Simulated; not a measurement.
GaN$_{3}$H$_{8}$O: several calculations on one system

**1. Relaxation**

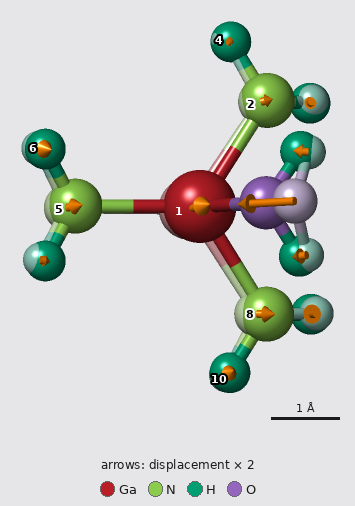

A relaxation of GaN₃H₈O. The starting structure is drawn faded, the final one solid; orange arrows show the displacements, magnified 2 times. The two geometries are superimposed by the best rigid fit.

Style: ball-and-stick. Shown face on.

The run was meant to prepare an end point of a later path (reaction) calculation, from a guessed geometry; whether the relaxed structure still is that end point isn't judged here.

Theory: RKS B3LYP-D4/def2-SVP. Set-up: no spin polarisation; force threshold 0.03 eV/Å; at most 50 steps.

What did the optimiser do to the structure, and how much energy did it gain?

The largest move after the best rigid fit is that of the O atom, 0.51 Å. By element the largest moves are O 0.51 Å, Ga 0.29 Å, H 0.20 Å, N 0.15 Å. Some distances before and after: Ga–O 2.981 → 2.231 Å, Ga–H 2.734 → 2.352 Å, Ga–H 2.715 → 2.360 Å, Ga–N 1.845 → 1.882 Å. New bonds form, among them: Ga–O (2.98 → 2.23 Å). Bond angles that change, for instance: Ga–N–H 120.0° → 116.4°, H–N–H 109.3° → 106.8°, H–O–H 101.7° → 104.1°. Over 7 accepted moves (9 points after the start) the energy falls by 0.216 eV. Largest force component: 0.92 eV/Å at the start, 0.0082 eV/Å at the end. The line search rejected the trial steps at points 3, 6 of the run, counted from 0.

Limits of the set-up: the start holds two separate molecules, 2.3 Å apart at their closest, whose relative position is a soft coordinate.

**2. Relaxation**

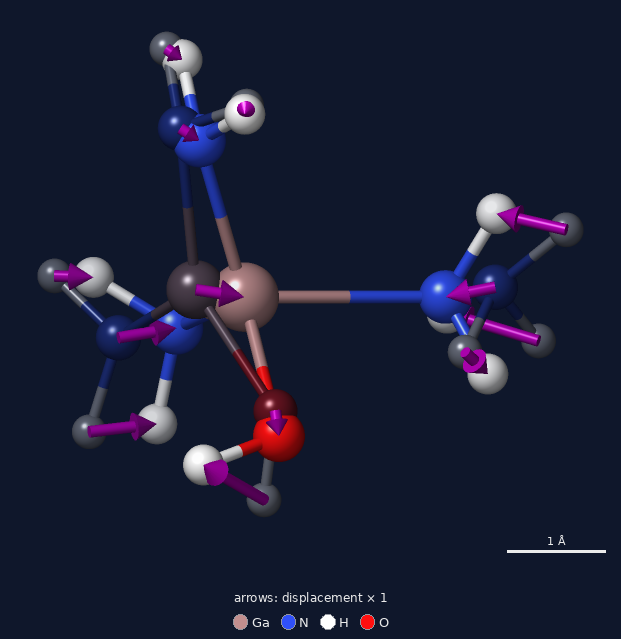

This is a relaxation of GaN3H8O. The starting structure is drawn faded, the final one solid; purple arrows show the displacements, at their true length. The two geometries are superimposed by the best rigid fit.

Style: ball-and-stick. Shown from a free direction.

The run was meant to prepare an end point of a later path (reaction) calculation, from a guessed geometry; whether the relaxed structure still is that end point isn't judged here.

Theory: RKS B3LYP-D4/def2-SVP.

Input file:
```yaml
crystal:
  periodic: [false, false, false]
  atoms:
    - { symbol: Ga, position_ang: [-0.228056, 0.606105, -0.58701] }
    - { symbol: "N", position_ang: [0.011246, 0.098299, 2.482614] }
    - { symbol: H, position_ang: [-0.781937, -0.114144, 3.089009] }
    - { symbol: H, position_ang: [0.852626, 0.022496, 3.054954] }
    - { symbol: "N", position_ang: [1.462575, 0.128833, -1.089902] }
    - { symbol: H, position_ang: [1.661216, -0.850237, -1.284416] }
    - { symbol: H, position_ang: [2.225053, 0.523327, -0.544893] }
    - { symbol: "N", position_ang: [-1.752837, -0.266982, -1.101735] }
    - { symbol: H, position_ang: [-1.697308, -1.013631, -1.788165] }
    - { symbol: H, position_ang: [-2.618126, 0.252717, -1.227118] }
    - { symbol: O, position_ang: [-0.348798, 2.174633, 0.288648] }
    - { symbol: H, position_ang: [-1.247557, 2.525693, 0.353271] }
    - { symbol: H, position_ang: [-0.074897, 1.094591, 2.198245] }
basis:
  gaussian: { orbitals: def2-SVP }
hamiltonian:
  xc: b3lyp
  dispersion: d4
relax:
  f_tol: 0.03
  max_steps: 50
```

Run as
```bash
dft run input.yaml --threads 4 --pin off --max-ram 5120MiB --backend cpu --events-out ev --progress --plain --runs-dir out
```

Which element moves most?

Hydrogen: up to 1.12 Å, against 0.63 Å for nitrogen.

Describe the change and its energy.

After 14 accepted moves (15 points after the start) the energy has fallen by 56.7 kJ/mol. Largest force component: 0.63 eV/Å at the start, 0.017 eV/Å at the end. The line search rejected the trial step at point 13 of the run, counted from 0. The largest move after the best rigid fit is that of H12, 1.12 Å. Largest moves by element: H 1.12 Å, N 0.63 Å, Ga 0.50 Å, O 0.26 Å. Some distances before and after: Ga1–N2 3.121 → 2.134 Å, Ga1–N8 1.831 → 1.878 Å, Ga1–O11 1.800 → 1.834 Å, Ga1–N5 1.827 → 1.855 Å. New bonds form, among them: Ga1–N2 (3.12 → 2.13 Å). Among the angles between lasting bonds that change: N5–Ga1–N8 124.7° → 117.1°, Ga1–N8–H10 120.0° → 113.8°, Ga1–N8–H9 119.7° → 114.7°. Among other motions, groups turn about Ga1–O11 by about 90°.

Limits of the set-up: the start holds two separate molecules, 2.2 Å apart at their closest, whose relative position is a soft coordinate.

**3. Path**

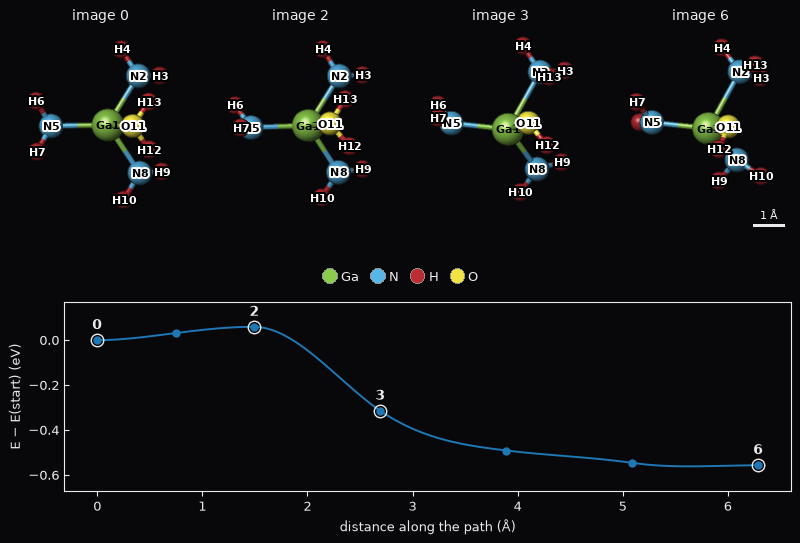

NEB run on GaN₃H₈O. Images are numbered from 0 (start) to 6 (end). Style: ball-and-stick. Shown face on.

The calculation used RKS B3LYP-D4/def2-SVP. Set-up: 5 movable images; climbing image; force threshold 0.05 eV/Å; iteration limit 60; starting path through a guess of the saddle point.

Question: Read off the barrier and say what moves.

Answer: A hydrogen atom shifts from one atom to another. Breaking: O11–H13 (0.98 → 0.99 at the top → 2.52 Å). Forming: N2–H13 (2.19 → 2.01 at the top → 1.02 Å). The energy climbs by 0.06 eV to image 2 and then falls by 0.62 eV, so the end point sits at −0.56 eV. The band converged in 18 iterations, with a climbing image at the top. At the top, the vibrational analysis gives one imaginary mode (133i cm⁻¹), as a transition state must have.

Wall-clock times: B3LYP-D4/def2-SVP relaxation (2 runs, 13 atoms), 25 to 39 s each; B3LYP-D4/def2-SVP vibrational analysis, 2.1 min; B3LYP-D4/def2-SVP path search (13 atoms), 3.5 min. They ran on 4 threads of Arm Neoverse V1. The times give a sense of scale, and aren't a controlled comparison. The hosts were shared with other jobs. The program was a development build.
